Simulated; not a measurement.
# Run report: BSiH₆ClO, nudged elastic band (part 2 of 2)

The same run, continued: BSiH₆ClO; RKS LDA/6-31G*. It belongs to a series of runs on one base structure; here: band between the two ends.

Geometry of the input (Å):
```
B  -0.0826  -0.2273  0.1996
Cl -0.6622  0.0336  1.9273
H  0.8011  0.5295  -0.1214
H  -1.0112  -0.3473  -0.5890
O  0.5256  -1.6971  0.2287
Si -0.7591  -2.7922  -0.1836
H  -0.2302  -4.1204  0.2713
H  -2.0080  -2.4286  0.5431
H  -0.8648  -2.7357  -1.6668
H  0.9517  -1.8379  1.1094
```

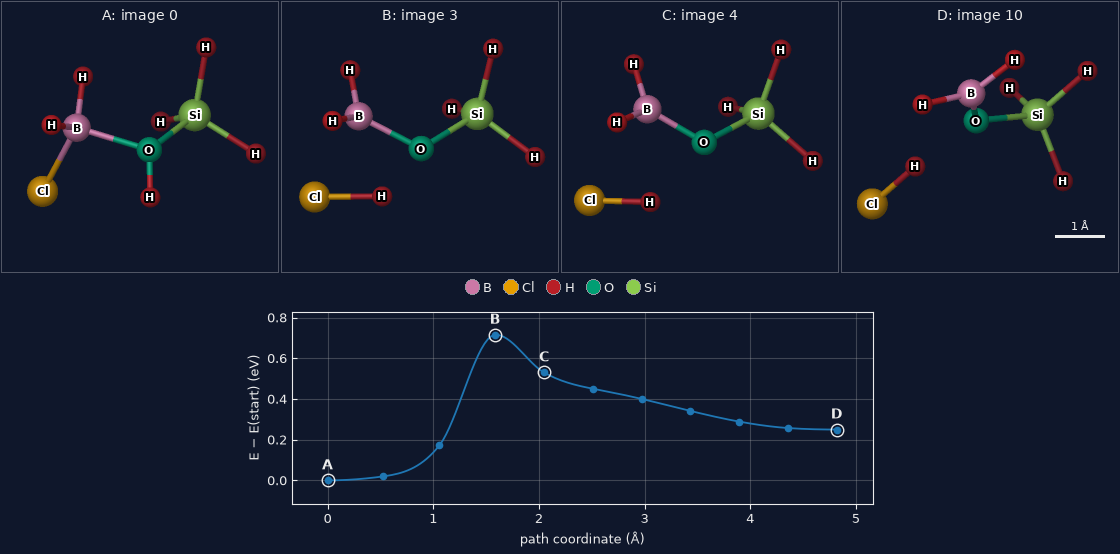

Fig. 1: Images of the last band (counted from 0; ball-and-stick, seen at a tilt) above the energy along the path; the line is a cubic interpolation that uses the forces. The highest image is number 3, 0.715 eV above the start and 0.465 eV above the end (the climbing image); the end lies 0.250 eV above the start. The path is 4.82 Å long. The band converged in 21 iterations.

```
Total energy: -23125.14598444 eV, -849.8334401413 hartree
Atom 0 at     0.034202    -0.314381    -0.016532 Å, force    -0.002734    -0.011324     0.007396 eV/Å
Atom 1 at    -0.159158    -0.030088     2.143894 Å, force    -0.004990     0.010055     0.012448 eV/Å
Atom 2 at     0.960010     0.414342    -0.260531 Å, force    -0.001692    -0.001939    -0.005457 eV/Å
Atom 3 at    -1.079867    -0.110204    -0.447291 Å, force    -0.000853    -0.006093    -0.002341 eV/Å
Atom 4 at     0.387036    -1.717242     0.225575 Å, force     0.027225     0.034224     0.028203 eV/Å
Atom 5 at    -0.721617    -2.894672    -0.270361 Å, force    -0.019344    -0.021120    -0.017874 eV/Å
Atom 6 at    -0.132754    -4.213110     0.120140 Å, force    -0.005132     0.001557     0.007050 eV/Å
Atom 7 at    -2.036374    -2.673584     0.417764 Å, force     0.002817     0.000510    -0.003728 eV/Å
Atom 8 at    -0.882639    -2.806124    -1.754968 Å, force    -0.002371     0.005891     0.001052 eV/Å
Atom 9 at     0.291562    -1.278434     1.560711 Å, force     0.007073    -0.011760    -0.026749 eV/Å
Dipole moment:    -0.116932    -0.423291    -0.064251 e Å
this run last wrote the band of iteration 21 to [file]
```

The last band as extended XYZ (Å, eV, eV/Å)
```
10
Properties=species:S:1:pos:R:3:forces:R:3 image=0 energy=-23125.86126
B    -0.0826   -0.2273    0.1996   -0.0090   0.0062   0.0247
Cl   -0.6622    0.0336    1.9273    0.0038  -0.0047  -0.0197
H     0.8011    0.5295   -0.1214    0.0046   0.0064  -0.0050
H    -1.0112   -0.3473   -0.5890   -0.0021  -0.0020  -0.0018
O     0.5256   -1.6971    0.2287   -0.0009  -0.0096   0.0096
Si   -0.7591   -2.7922   -0.1836    0.0073   0.0053  -0.0015
H    -0.2302   -4.1204    0.2713   -0.0020  -0.0008   0.0022
H    -2.0080   -2.4286    0.5431   -0.0009  -0.0004  -0.0002
H    -0.8648   -2.7357   -1.6668   -0.0020   0.0006  -0.0007
H     0.9517   -1.8379    1.1094    0.0012  -0.0010  -0.0077
10
Properties=species:S:1:pos:R:3:forces:R:3 image=1 energy=-23125.84129
B    -0.0770   -0.2120    0.1939   -0.0121  -0.0035   0.0095
Cl   -0.4314    0.2113    1.9521   -0.0310   0.0082  -0.0118
H     0.8137    0.4493   -0.2831   -0.0106   0.0050   0.0076
H    -1.0966   -0.3215   -0.4723    0.0064  -0.0283  -0.0092
O     0.4653   -1.7130    0.3241    0.0192   0.0053   0.0052
Si   -0.7409   -2.8316   -0.2156   -0.0072   0.0097  -0.0051
H    -0.1788   -4.1669    0.1708   -0.0162   0.0063   0.0091
H    -2.0396   -2.5697    0.4696   -0.0017   0.0196   0.0057
H    -0.7941   -2.6761   -1.6944    0.0033   0.0128   0.0040
H     0.7399   -1.7934    1.2734    0.0500  -0.0351  -0.0150
10
Properties=species:S:1:pos:R:3:forces:R:3 image=2 energy=-23125.68937
B    -0.0247   -0.1955    0.1447   -0.0747   0.1598   0.2527
Cl   -0.2305    0.1551    2.0067   -0.1098   0.2664  -0.1969
H     0.9158    0.4117   -0.3034   -0.0375  -0.0163  -0.0386
H    -1.0901   -0.1517   -0.4401    0.0133  -0.0535   0.0055
O     0.3967   -1.7179    0.3360    0.0225   0.0083   0.1842
Si   -0.7292   -2.8957   -0.2381   -0.0300   0.0064   0.0347
H    -0.1226   -4.2107    0.1359   -0.0210   0.0011   0.0154
H    -2.0415   -2.6788    0.4400   -0.0254   0.0146   0.0093
H    -0.8276   -2.7506   -1.7191    0.0878   0.0974   0.0429
H     0.4141   -1.5895    1.3558    0.1748  -0.4842  -0.3090
10
Properties=species:S:1:pos:R:3:forces:R:3 image=3 energy=-23125.14595
B     0.0342   -0.3144   -0.0165   -0.0027  -0.0113   0.0074
Cl   -0.1592   -0.0301    2.1439   -0.0050   0.0101   0.0124
H     0.9600    0.4143   -0.2605   -0.0017  -0.0019  -0.0055
H    -1.0799   -0.1102   -0.4473   -0.0009  -0.0061  -0.0023
O     0.3870   -1.7172    0.2256    0.0272   0.0342   0.0282
Si   -0.7216   -2.8947   -0.2704   -0.0193  -0.0211  -0.0179
H    -0.1328   -4.2131    0.1201   -0.0051   0.0016   0.0070
H    -2.0364   -2.6736    0.4178    0.0028   0.0005  -0.0037
H    -0.8826   -2.8061   -1.7550   -0.0024   0.0059   0.0011
H     0.2916   -1.2784    1.5607    0.0071  -0.0118  -0.0267
10
Properties=species:S:1:pos:R:3:forces:R:3 image=4 energy=-23125.33101
B     0.0622   -0.3701   -0.1939    0.0051  -0.0295  -0.1361
Cl   -0.1838   -0.0851    2.3823   -0.0268  -0.0144   0.1946
H     0.9657    0.4269   -0.2137    0.0067   0.0070   0.0149
H    -1.0752   -0.0918   -0.5143    0.0042   0.0063  -0.0571
O     0.3844   -1.6933    0.0519    0.0430  -0.0049  -0.1138
Si   -0.7301   -2.9051   -0.3138   -0.0257   0.0017  -0.0431
H    -0.1129   -4.2007    0.1080    0.0068   0.0077   0.0059
H    -2.0139   -2.6692    0.4259    0.0138   0.0099   0.0017
H    -0.9585   -2.8839   -1.7912   -0.0544  -0.0646  -0.0282
H     0.3225   -1.1512    1.7772    0.0273   0.0808   0.1614
10
Properties=species:S:1:pos:R:3:forces:R:3 image=5 energy=-23125.41056
B     0.0650   -0.3609   -0.3254   -0.0089   0.0084  -0.0249
Cl   -0.1755   -0.2334    2.6598    0.0194  -0.0521   0.0409
H     0.9377    0.4584   -0.1727   -0.0046   0.0060   0.0064
H    -1.0330   -0.0870   -0.7669    0.0070  -0.0058  -0.0681
O     0.3550   -1.6556    0.0009    0.0154   0.0164  -0.0184
Si   -0.7495   -2.9014   -0.3114   -0.0196   0.0011   0.0116
H    -0.0901   -4.1683    0.1304    0.0065   0.0078   0.0014
H    -2.0062   -2.6612    0.4669   -0.0022   0.0062   0.0010
H    -1.0306   -2.9364   -1.7812   -0.0094  -0.0141   0.0025
H     0.3875   -1.0776    1.8181   -0.0036   0.0261   0.0476
10
Properties=species:S:1:pos:R:3:forces:R:3 image=6 energy=-23125.46090
B     0.0622   -0.3384   -0.4137   -0.0058   0.0094  -0.0373
Cl   -0.0735   -0.3941    2.8383    0.0294  -0.0385   0.0552
H     0.8799    0.5041   -0.1340   -0.0223   0.0139   0.0141
H    -0.9286   -0.1147   -1.0784    0.0232  -0.0077  -0.0828
O     0.2807   -1.5977    0.0572   -0.0083  -0.0033   0.0082
Si   -0.7792   -2.8836   -0.2752   -0.0072   0.0201   0.0206
H    -0.0812   -4.1273    0.1702    0.0084   0.0104   0.0058
H    -2.0439   -2.6758    0.4960   -0.0117  -0.0072   0.0056
H    -1.0466   -2.9204   -1.7477    0.0002   0.0060   0.0080
H     0.3906   -1.0756    1.8058   -0.0060  -0.0031   0.0026
10
Properties=species:S:1:pos:R:3:forces:R:3 image=7 energy=-23125.52007
B     0.0541   -0.3128   -0.4823   -0.0046   0.0098  -0.0206
Cl    0.0637   -0.5368    2.9735    0.0358  -0.0357   0.0414
H     0.7832    0.5656   -0.0905   -0.0234   0.0159   0.0088
H    -0.7744   -0.1631   -1.3553    0.0422  -0.0142  -0.0788
O     0.1764   -1.5280    0.1161   -0.0264   0.0146   0.0189
Si   -0.8070   -2.8681   -0.2426   -0.0178   0.0081   0.0093
H    -0.0541   -4.0776    0.2062    0.0090   0.0146   0.0045
H    -2.0893   -2.7221    0.5120   -0.0084  -0.0168   0.0124
H    -1.0513   -2.8974   -1.7193    0.0028   0.0083   0.0064
H     0.3592   -1.0832    1.8006   -0.0089  -0.0046  -0.0023
10
Properties=species:S:1:pos:R:3:forces:R:3 image=8 energy=-23125.57244
B     0.0586   -0.2901   -0.5372    0.0034   0.0109  -0.0185
Cl    0.2025   -0.6616    3.0708    0.0295  -0.0244   0.0271
H     0.6928    0.6213   -0.0635   -0.0230   0.0105   0.0023
H    -0.5533   -0.2230   -1.5816    0.0422  -0.0139  -0.0452
O     0.0362   -1.4513    0.1669   -0.0232   0.0096   0.0213
Si   -0.8449   -2.8533   -0.2156   -0.0136   0.0017   0.0093
H    -0.0190   -4.0154    0.2292    0.0151   0.0127  -0.0026
H    -2.1354   -2.7984    0.5357   -0.0109  -0.0131   0.0039
H    -1.0719   -2.8719   -1.6957   -0.0059   0.0068   0.0079
H     0.2948   -1.0800    1.8095   -0.0136  -0.0009  -0.0055
10
Properties=species:S:1:pos:R:3:forces:R:3 image=9 energy=-23125.60399
B     0.0825   -0.2793   -0.5843    0.0021  -0.0009  -0.0006
Cl    0.3197   -0.8058    3.1357    0.0112  -0.0122   0.0096
H     0.6276    0.6693   -0.0743   -0.0085   0.0072  -0.0015
H    -0.2905   -0.3140   -1.7372    0.0201  -0.0102  -0.0118
O    -0.1186   -1.3655    0.2047   -0.0095   0.0198   0.0011
Si   -0.8882   -2.8270   -0.1909   -0.0081  -0.0064   0.0064
H     0.0215   -3.9300    0.2414    0.0058   0.0068  -0.0023
H    -2.1770   -2.8707    0.5636   -0.0025  -0.0052   0.0025
H    -1.1138   -2.8410   -1.6713   -0.0030   0.0025   0.0023
H     0.1972   -1.0595    1.8309   -0.0075  -0.0014  -0.0057
10
Properties=species:S:1:pos:R:3:forces:R:3 image=10 energy=-23125.61140
B     0.1241   -0.2617   -0.6564    0.0014  -0.0015  -0.0013
Cl    0.2780   -1.0910    3.1665    0.0007  -0.0002   0.0011
H     0.6282    0.7253   -0.1782    0.0012   0.0017  -0.0019
H    -0.1109   -0.4025   -1.8377   -0.0012   0.0018   0.0008
O    -0.1917   -1.2660    0.1992   -0.0050   0.0062  -0.0036
Si   -0.9065   -2.7700   -0.1412    0.0050  -0.0084   0.0043
H     0.0690   -3.8235    0.2707   -0.0014  -0.0026   0.0005
H    -2.1597   -2.8520    0.6670   -0.0016   0.0012  -0.0013
H    -1.1877   -2.8193   -1.6115    0.0011   0.0037   0.0003
H     0.1176   -1.0629    1.8401   -0.0001  -0.0020   0.0011
```

Results in brief

```tsv
quantity	value
outcome	converged
highest image above the start	0.715 eV
highest image above the end	0.466 eV
wall time	2.7 min
peak memory	0.13 GiB
```

Remarks

Whether the highest image is a saddle point, and of what order, was not checked.

Hardware: one thread of Intel Xeon 6975P-C (Granite Rapids). The host was shared, and the program was a development build.
